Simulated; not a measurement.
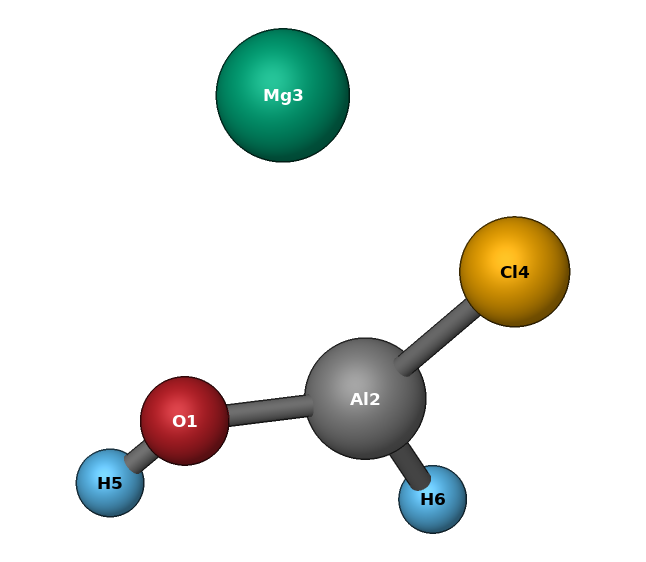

The questions are on Mulliken charges. The geometry was computed by an optimisation with PBE0-D4/def2-TZVP. No frequency run is at hand to confirm it as a minimum. Properties computed with RKS PBE0-D4/def2-TZVP.

Which atom carries the highest charge (most positive or least negative)?

Al2 (0.45 e).

And the lowest?

O1 (−0.53 e).

List the Mulliken charges.

```csv
atom,value (e)
O1,−0.53
Al2,0.45
Mg3,0.16
Cl4,−0.28
H5,0.31
H6,−0.11
```

Mulliken values depend strongly on the basis set and can even reverse the polarity of a bond.

A run of the PBE0-D4/def2-TZVP calculation behind this (6 atoms in its input) took 35 s of wall time on 2 threads of Arm Neoverse V1. The host was shared, so the time is rough. The program was a development build.
